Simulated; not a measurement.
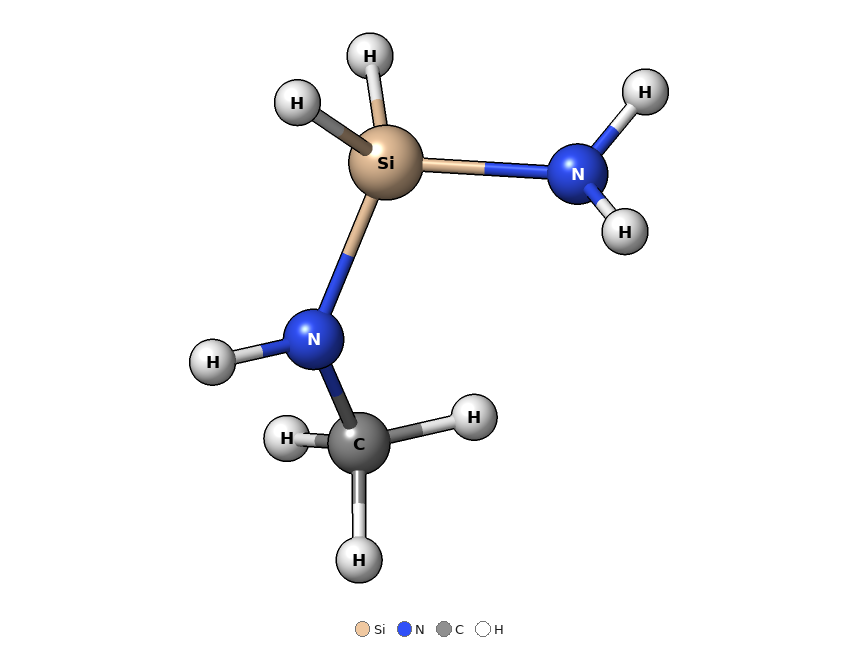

Sticks follow a distance rule. Harmonic vibrations computed with RKS PBE0-D4/def2-TZVP at a stationary point of the same level.

Question: Is this a minimum or a saddle point?

Answer: A minimum: no imaginary frequency, and the lowest mode lies at 117 cm⁻¹.

Question: List the wavenumbers.

Answer: 30 modes: 117, 123, 200, 246, 330, 414, 425, 619, 707, 775, 831, 884, 959, 973, 1105, 1145, 1162, 1412, 1456, 1491, 1514, 1576, 2170, 2185, 3006, 3065, 3117, 3614, 3638, 3714 cm⁻¹.

Cost: the PBE0-D4/def2-TZVP vibrational analysis behind this (12 atoms in its input) took 1.9 min of wall time on 4 threads (processor not recorded). The program was a development build.
